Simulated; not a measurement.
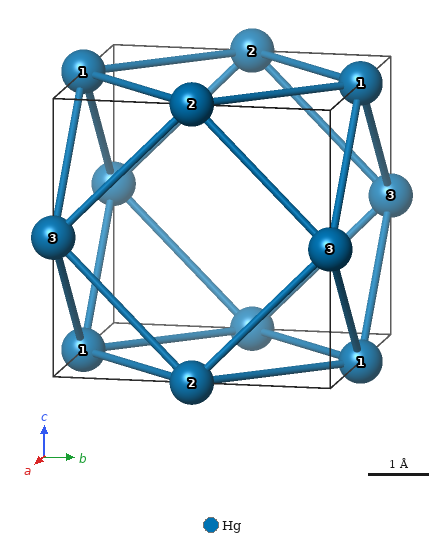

Figure 1. The structure as given in the input (ball-and-stick view of the cell of the calculation, seen slightly off an axis; atoms are numbered from 1 in the order of the input). Near neighbours in the crystal (not all of them lie inside the picture): Hg has 8 Hg at 3.36 Å.

Geometry relaxation of Hg (part 1 of 2)

The run: geometry relaxation of Hg (Pm-3m, 3 atoms in the cell). Method and program: DFT PBE, scalar-relativistic, plane waves, PAW, no spin polarisation.

The structure was made by a generator, so it may or may not be a known phase. Figures and captions count atoms from 1; the log counts them from 0 in places.

### What the program printed
```
band count auto-derived: 37 (N_el = 60.0; filled up to band 30; 36 by the electrons, moments and atoms)
Engine: dft, x86_64-unknown-linux-gnu
Pseudopotentials: kind: paw
Pseudopotential: Hg, paw, valence charge 20, recommended cutoff 420 eV (normal), Hg.paw
Functional definition: PBE
  parameter kappa = 0.804
  parameter beta = 0.06672455060314922
  exchange = pbe_x(kappa = kappa, mu = beta*pi^2/3)
  correlation = pbe_c(beta = beta)
Crystal: 3 atoms, lattice volume = 106.819 Å³
Basis set: ecut = 420 eV, 2103 PW (Γ), exchange–correlation on 64×64×64 points (8 copies of the dense FFT grid, shifted against one another)
Bands: 37, of which v1, the nominal top of the filled ones, is band 30 counted from 1 (29 counted from 0)
Symmetry: 48 space group operations
Space group: Pm-3m (ITA 221), of the structure as read, at distance tolerance 4.7e-5 Å
k-points: 56 of 1000
Non-local potential: Hg, projectors of the file, l = 0: 3, l = 1: 2, l = 2: 2, l = 3: 1
PAW form: soft (Blöchl's): semilocal exchange-correlation on the pseudo side does not see the compensation charge
PAW one-centre angular grid: Hg, 590 points (default); XC on 64 Gauss nodes
Initial density: superposition of atomic densities (neutral atoms: chi_scale 0, normalization atom), corrected by the library's trained network
Initial wavefunctions: pseudopotential atomic-orbital guess
Functional: x = pbe(κ = 0.804, μ = 0.2195149727645171), c = pbe(β = 0.06672455060314922)
SCF iter   1: F=—  HF=-41440.302559 eV  |F-HF|=—  |Δ(HF+E_count)|=         —  Δρ=1.79e-3  dr2=7.14e-3  ethr=1.77e-3  ⟨swp⟩=6.4  Hψ=7891  notcnv=0
preconditioner: auto → none  [metal: Δε(μ)=0.197 eV  Ē_g=10.428 eV  σ=0.150 eV  W_gap=0.30  n_scr=26 (ndim 8)  ℏωp=21.6 eV  f_vac=0.177  D(μ)=0.47/eV (n_scr^D=0)  sad-step TF]
SCF iter   2: F=—  HF=-41440.304055 eV  |F-HF|=—  |Δ(HF+E_count)|=   1.50e-3  Δρ=1.24e-3  dr2=4.80e-3  ethr=1.19e-5  ⟨swp⟩=2.4  Hψ=3334  notcnv=0
SCF iter   3: F=—  HF=-41440.304156 eV  |F-HF|=—  |Δ(HF+E_count)|=   1.02e-4  Δρ=5.18e-4  dr2=5.38e-4  ethr=8.01e-6  ⟨swp⟩=2.1  Hψ=2888  notcnv=0
SCF iter   4: F=—  HF=-41440.304445 eV  |F-HF|=—  |Δ(HF+E_count)|=   2.89e-4  Δρ=3.66e-4  dr2=1.57e-4  ethr=8.97e-7  ⟨swp⟩=2.1  Hψ=3212  notcnv=0
SCF iter   5: F=—  HF=-41440.304403 eV  |F-HF|=—  |Δ(HF+E_count)|=   4.22e-5  Δρ=4.35e-5  dr2=2.02e-6  ethr=2.61e-7  ⟨swp⟩=2.0  Hψ=3070  notcnv=0
SCF iter   6: F=—  HF=-41440.304373 eV  |F-HF|=—  |Δ(HF+E_count)|=   2.99e-5  Δρ=5.48e-6  dr2=1.75e-8  ethr=1.67e-10  ⟨swp⟩=8.6  Hψ=14810  notcnv=0
SCF iter   7: F=-41440.304373 eV  HF=-41440.304373 eV  |F-HF|=3.27e-10  |Δ(HF+E_count)|=   3.79e-8  Δρ=4.49e-7  dr2=1.68e-10  ethr=2.91e-11  ⟨swp⟩=5.4  Hψ=11527  notcnv=0
SCF 1 converged in 7 iterations: F = -41440.304373 eV  dr2 = 1.68e-10
  greatest PAW one-centre occupation: 1.000 electrons in one spin orbital (limit 2), on the Hg atom at site 2 (counted from 0), in its partial waves of l = 0
relax step   1: F+E_penalty+E_count = -41440.30437309 eV  Δ(F+E_penalty+E_count) = +0.000e0 eV  max|allowed force component| = 1.353e-28 eV/Å  Δτ_max = 0.0000 Å  P = -0.077 GPa  Ω = 106.819 Å³  (7 SCF iters, dr2 threshold 1.00e-7 eV, accepted)
Crystal: 3 atoms, lattice volume = 106.563 Å³
Initial density: handed on by an earlier stage of this run
Initial wavefunctions: those handed on with the density
iter 1 solved again at ethr=6.78e-9 eV; its pass at ethr=3.10e-3 eV (dr2=4.07e-6 eV) is discarded
SCF iter   1: F=—  HF=-41440.304579 eV  |F-HF|=—  |Δ(HF+E_count)|=         —  Δρ=7.80e-5  dr2=8.85e-6  ethr=6.78e-9  ⟨swp⟩=3.1  Hψ=9750  notcnv=0
preconditioner: auto → none  [metal: Δε(μ)=0.200 eV  Ē_g=10.419 eV  σ=0.150 eV  W_gap=0.31  n_scr=26 (ndim 8)  ℏωp=21.6 eV  f_vac=0.192  D(μ)=0.48/eV (n_scr^D=0)]
SCF iter   2: F=—  HF=-41440.304548 eV  |F-HF|=—  |Δ(HF+E_count)|=   3.10e-5  Δρ=3.35e-5  dr2=5.88e-7  ethr=6.78e-9  ⟨swp⟩=2.3  Hψ=3227  notcnv=0
SCF iter   3: F=—  HF=-41440.304548 eV  |F-HF|=—  |Δ(HF+E_count)|=   5.96e-8  Δρ=1.32e-5  dr2=1.30e-7  ethr=9.80e-10  ⟨swp⟩=2.0  Hψ=3501  notcnv=0
SCF iter   4: F=—  HF=-41440.304548 eV  |F-HF|=—  |Δ(HF+E_count)|=   3.59e-8  Δρ=4.90e-6  dr2=1.93e-8  ethr=2.17e-10  ⟨swp⟩=1.7  Hψ=2238  notcnv=0
SCF iter   5: F=-41440.304548 eV  HF=-41440.304548 eV  |F-HF|=1.96e-10  |Δ(HF+E_count)|=   5.89e-9  Δρ=9.37e-7  dr2=5.77e-10  ethr=2.46e-11  ⟨swp⟩=6.7  Hψ=9627  notcnv=0
SCF 2 converged in 5 iterations: F = -41440.304548 eV  dr2 = 5.77e-10
relax step   2: F+E_penalty+E_count = -41440.30454760 eV  Δ(F+E_penalty+E_count) = -1.745e-4 eV  max|allowed force component| = 1.339e-29 eV/Å  Δτ_max = 0.0000 Å  P = -0.070 GPa  Ω = 106.563 Å³  energy of the carried Pulay correction = +5.759e-5 eV  (5 SCF iters, dr2 threshold 1.48e-8 eV, accepted)
Crystal: 3 atoms, lattice volume = 104.056 Å³
Basis set: ecut = 420 eV, 2007 PW (Γ), exchange–correlation on 64×64×64 points (8 copies of the dense FFT grid, shifted against one another)
iter 1 solved again at ethr=1.68e-6 eV; its pass at ethr=3.10e-3 eV (dr2=1.01e-3 eV) is discarded
SCF iter   1: F=—  HF=-41440.305848 eV  |F-HF|=—  |Δ(HF+E_count)|=         —  Δρ=7.97e-4  dr2=8.99e-4  ethr=1.68e-6  ⟨swp⟩=1.5  Hψ=9301  notcnv=0
preconditioner: auto → none  [metal: Δε(μ)=0.185 eV  Ē_g=10.504 eV  σ=0.150 eV  W_gap=0.30  n_scr=26 (ndim 8)  ℏωp=21.8 eV  f_vac=0.182  D(μ)=0.55/eV (n_scr^D=0)]
SCF iter   2: F=—  HF=-41440.305658 eV  |F-HF|=—  |Δ(HF+E_count)|=   1.90e-4  Δρ=3.39e-4  dr2=5.76e-5  ethr=1.50e-6  ⟨swp⟩=2.0  Hψ=3071  notcnv=0
SCF iter   3: F=—  HF=-41440.305629 eV  |F-HF|=—  |Δ(HF+E_count)|=   2.90e-5  Δρ=1.34e-4  dr2=1.33e-5  ethr=9.60e-8  ⟨swp⟩=2.0  Hψ=3510  notcnv=0
SCF iter   4: F=—  HF=-41440.305638 eV  |F-HF|=—  |Δ(HF+E_count)|=   9.50e-6  Δρ=2.98e-5  dr2=5.50e-7  ethr=2.21e-8  ⟨swp⟩=2.8  Hψ=3094  notcnv=0
SCF iter   5: F=—  HF=-41440.305640 eV  |F-HF|=—  |Δ(HF+E_count)|=   2.00e-6  Δρ=2.76e-6  dr2=4.33e-9  ethr=2.03e-11  ⟨swp⟩=6.1  Hψ=12821  notcnv=0
SCF iter   6: F=-41440.305640 eV  HF=-41440.305640 eV  |F-HF|=2.18e-11  |Δ(HF+E_count)|=   4.51e-9  Δρ=1.46e-7  dr2=1.63e-11  ethr=7.21e-12  ⟨swp⟩=4.7  Hψ=9908  notcnv=0
SCF 3 converged in 6 iterations: F = -41440.305640 eV  dr2 = 1.63e-11
  greatest PAW one-centre occupation: 1.000 electrons in one spin orbital (limit 2), on the Hg atom at site 0 (counted from 0), in its partial waves of l = 0
relax step   3: F+E_penalty+E_count = -41440.30564007 eV  Δ(F+E_penalty+E_count) = -1.092e-3 eV  max|allowed force component| = 1.166e-29 eV/Å  Δτ_max = 0.0000 Å  P = +0.007 GPa  Ω = 104.056 Å³  energy of the carried Pulay correction = +6.355e-4 eV  (6 SCF iters, dr2 threshold 1.22e-8 eV, accepted)
Crystal: 3 atoms, lattice volume = 104.280 Å³
iter 1 solved again at ethr=4.59e-9 eV; its pass at ethr=3.10e-3 eV (dr2=2.75e-6 eV) is discarded
SCF iter   1: F=—  HF=-41440.305617 eV  |F-HF|=—  |Δ(HF+E_count)|=         —  Δρ=7.43e-5  dr2=7.88e-6  ethr=4.59e-9  ⟨swp⟩=3.1  Hψ=9885  notcnv=0
eigensolver tolerance schedule calibrated: the retry pair's looser diagonalisation under-reported the residual by θ = 0.65 (0.11/decade); ethr = c·dr2/N_el runs at the constant in force after the calibration composes with the one it found (an armed cap, an earlier calibration), c = 8.0e-2
preconditioner: auto → none  [metal: Δε(μ)=0.202 eV  Ē_g=10.510 eV  σ=0.150 eV  W_gap=0.32  n_scr=26 (ndim 8)  ℏωp=21.8 eV  f_vac=0.181  D(μ)=0.55/eV (n_scr^D=0)]
SCF iter   2: F=—  HF=-41440.305592 eV  |F-HF|=—  |Δ(HF+E_count)|=   2.49e-5  Δρ=3.20e-5  dr2=5.19e-7  ethr=4.59e-9  ⟨swp⟩=2.3  Hψ=3369  notcnv=0
SCF iter   3: F=—  HF=-41440.305592 eV  |F-HF|=—  |Δ(HF+E_count)|=   5.63e-8  Δρ=1.26e-5  dr2=1.16e-7  ethr=6.94e-10  ⟨swp⟩=2.0  Hψ=3578  notcnv=0
SCF iter   4: F=—  HF=-41440.305592 eV  |F-HF|=—  |Δ(HF+E_count)|=   3.03e-8  Δρ=4.52e-6  dr2=1.58e-8  ethr=1.56e-10  ⟨swp⟩=2.1  Hψ=2406  notcnv=0
SCF iter   5: F=—  HF=-41440.305592 eV  |F-HF|=—  |Δ(HF+E_count)|=   4.85e-9  Δρ=8.27e-7  dr2=4.35e-10  ethr=2.11e-11  ⟨swp⟩=2.0  Hψ=3075  notcnv=0
SCF iter   6: F=—  HF=-41440.305592 eV  |F-HF|=—  |Δ(HF+E_count)|=  1.75e-10  Δρ=7.26e-8  dr2=3.81e-12  ethr=1.00e-12  ⟨swp⟩=2.8  Hψ=3062  notcnv=0
SCF iter   7: F=-41440.305592 eV  HF=-41440.305592 eV  |F-HF|=2.18e-11  |Δ(HF+E_count)|=  7.28e-12  Δρ=4.01e-9  dr2=1.33e-14  ethr=1.00e-12  ⟨swp⟩=4.9  Hψ=6871  notcnv=0
SCF 4 converged in 7 iterations: F = -41440.305592 eV  dr2 = 1.33e-14
relax step   4: F+E_penalty+E_count = -41440.30559201 eV  Δ(F+E_penalty+E_count) = +4.806e-5 eV  max|allowed force component| = 5.478e-30 eV/Å  Δτ_max = 0.0000 Å  P = -0.001 GPa  Ω = 104.280 Å³  energy of the carried Pulay correction = +5.830e-4 eV  (7 SCF iters, accepted)
Initial wavefunctions: pseudopotential atomic-orbital guess (no wavefunctions were taken with the density)
iter 1 solved again at ethr=2.64e-9 eV; its pass at ethr=3.10e-3 eV (dr2=1.58e-6 eV) is discarded
SCF iter   1: F=—  HF=-41440.305015 eV  |F-HF|=—  |Δ(HF+E_count)|=         —  Δρ=5.50e-5  dr2=5.70e-7  ethr=2.64e-9  ⟨swp⟩=4.3  Hψ=14816  notcnv=0
preconditioner: auto → none  [metal: Δε(μ)=0.202 eV  Ē_g=10.509 eV  σ=0.150 eV  W_gap=0.32  n_scr=26 (ndim 8)  ℏωp=21.8 eV  f_vac=0.178  D(μ)=0.55/eV (n_scr^D=0)]
SCF iter   2: F=—  HF=-41440.304992 eV  |F-HF|=—  |Δ(HF+E_count)|=   2.27e-5  Δρ=2.54e-5  dr2=1.17e-7  ethr=9.50e-10  ⟨swp⟩=2.9  Hψ=4373  notcnv=0
SCF iter   3: F=—  HF=-41440.304992 eV  |F-HF|=—  |Δ(HF+E_count)|=   1.48e-7  Δρ=7.16e-6  dr2=2.22e-8  ethr=1.96e-10  ⟨swp⟩=2.0  Hψ=3086  notcnv=0
SCF iter   4: F=—  HF=-41440.304992 eV  |F-HF|=—  |Δ(HF+E_count)|=   5.68e-9  Δρ=1.26e-6  dr2=3.73e-10  ethr=3.70e-11  ⟨swp⟩=2.0  Hψ=3225  notcnv=0
SCF iter   5: F=-41440.304992 eV  HF=-41440.304992 eV  |F-HF|=7.28e-12  |Δ(HF+E_count)|=  7.57e-10  Δρ=5.45e-8  dr2=4.74e-13  ethr=1.00e-12  ⟨swp⟩=3.9  Hψ=9729  notcnv=0
SCF 5 converged in 5 iterations: F = -41440.304992 eV  dr2 = 4.74e-13
relax step   5: F+E_penalty+E_count = -41440.30499220 eV  Δ(F+E_penalty+E_count) = +5.998e-4 eV  max|allowed force component| = 2.586e-30 eV/Å  Δτ_max = 0.0000 Å  P = +0.001 GPa  Ω = 104.280 Å³  stress off target by 1.14e-3 GPa  SCF on the basis re-selected at this cell (its energy is not comparable with the rows above)  (5 SCF iters)
```

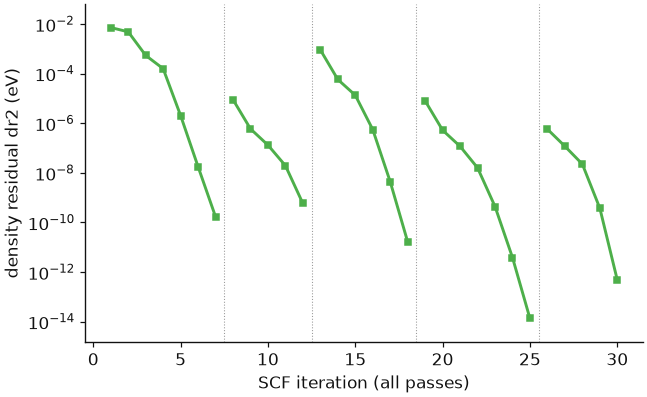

Figure 2. Convergence of the self-consistent field: density residual dr2 against the SCF iteration. The dotted lines part the SCF passes of the relaxation: geometry steps, rejected trials and re-solves on a re-selected basis. The 5 passes take 5 to 7 iterations each, 30 in all.

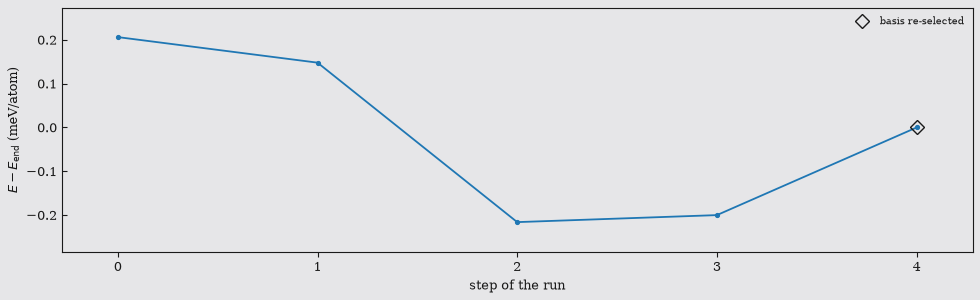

Figure 3. Progress of the relaxation, step by step (the first geometry is step 0 here and step 1 in the log).

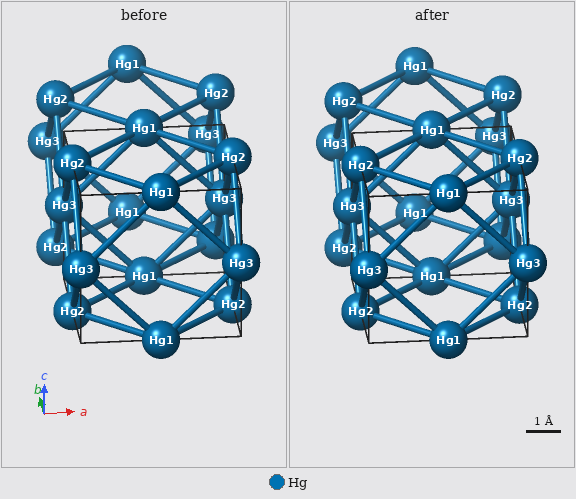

Figure 4. Before (left) and after (right) the relaxation, at one scale (ball-and-stick view of the cell of the calculation, repeated 1 × 2 × 1, seen at an oblique angle). After 3 geometry steps the energy has fallen by 0.4 meV per atom. All forces vanish by symmetry, so only the cell relaxes. The pressure goes from −0.08 to 0.00 GPa. No atom moves by more than 0.005 Å relative to the cell. Cell: a = b = c 4.745 → 4.707 Å (−0.8 %). Volume −2.4 %. Distances before and after: Hg1–Hg2 3.355 → 3.328 Å. The space group stays Pm-3m (No. 221). A last SCF at the same geometry on a re-selected plane-wave basis shifts the energy by +0.2 meV per atom. (Atoms are counted from 1 in the order of the input.)

The PBE cell relaxation behind this (3 atoms in its input) needed 42 s of wall time on one thread of Intel Xeon Platinum 8488C (Sapphire Rapids), with a peak memory of 0.51 GiB. Launch command: `dft run input.yaml --threads 1 --pin off --max-ram 3072MiB --backend cpu --events-out ev --progress --plain --runs-dir out`. The host was shared, so the time is rough. The program was a development build.
